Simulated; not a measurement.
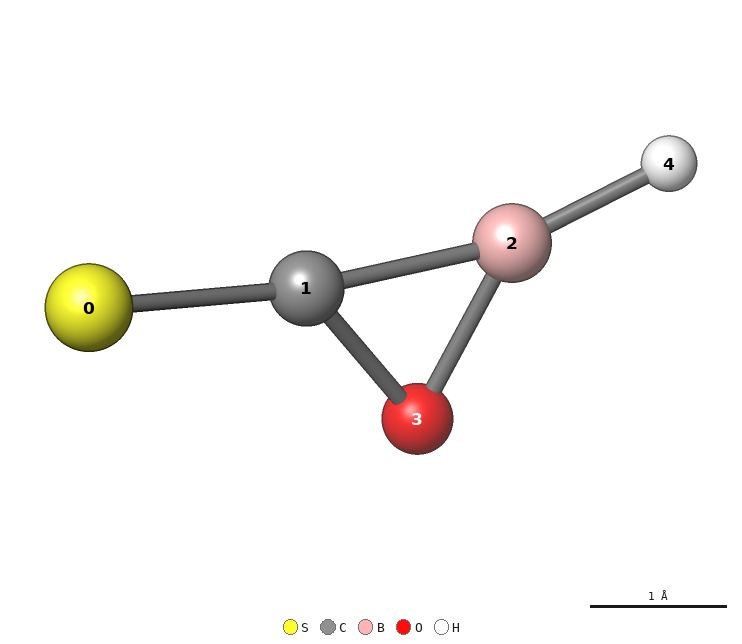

The picture shows the input geometry. Atoms are numbered from 0, in the order of the input.

The calculation was set up as follows.

```yaml
crystal:
  periodic: [false, false, false]
  atoms:
    - {symbol: S, position_ang: [-2.413998, -0.734125, 0.181184]}
    - {symbol: C, position_ang: [-0.729933, -0.197837, 0.050424]}
    - {symbol: B, position_ang: [0.759241, 0.515199, -0.108341]}
    - {symbol: O, position_ang: [0.656510, -0.980657, 0.163931]}
    - {symbol: H, position_ang: [1.728180, 1.397421, -0.287198]}
basis:
  gaussian: {orbitals: def2-SVP}
hamiltonian: {xc: pbe, dispersion: d4}
relax: {f_tol: 0.03, max_steps: 250}
```

It was started with:

```sh
dft run in.yaml --threads 2 --pin off --events-out ev --progress --plain --max-ram 4352MiB
```

What the program printed (its end):

```
mean field -14595.55044158 eV, -536.3765855086 hartree, gradient 7.9e-6 eV, S^2 0.000000; 1 other end points of the search recorded, 0 dependent functions left out
the calculation of the forces begins
reference -14595.55046586 eV, -536.3765864009 hartree; 18, 18 occupied and 47, 47 virtual orbitals, 718 factors
Total energy: -14595.64684656 eV, -536.3801283262 hartree
Atom 0 at    -2.183090    -0.663358     0.163759 Å, force    -0.003225     0.003594    -0.000586 eV/Å
Atom 1 at    -0.671581    -0.160143     0.042437 Å, force    -0.002594    -0.010045     0.001848 eV/Å
Atom 2 at     0.683673     0.453001    -0.095595 Å, force    -0.007464    -0.004675     0.001064 eV/Å
Atom 3 at     0.614609    -0.893113     0.148963 Å, force     0.004352     0.006848    -0.001336 eV/Å
Atom 4 at     1.556390     1.263614    -0.259564 Å, force     0.008931     0.004278    -0.000989 eV/Å
Dipole moment:     0.258326     0.239930    -0.048543 e Å
```

Timing: the run behind this (5 atoms in its input) took 7 s of wall time on 2 threads of Arm Neoverse V1. The host was shared with other jobs. The program was a development build.
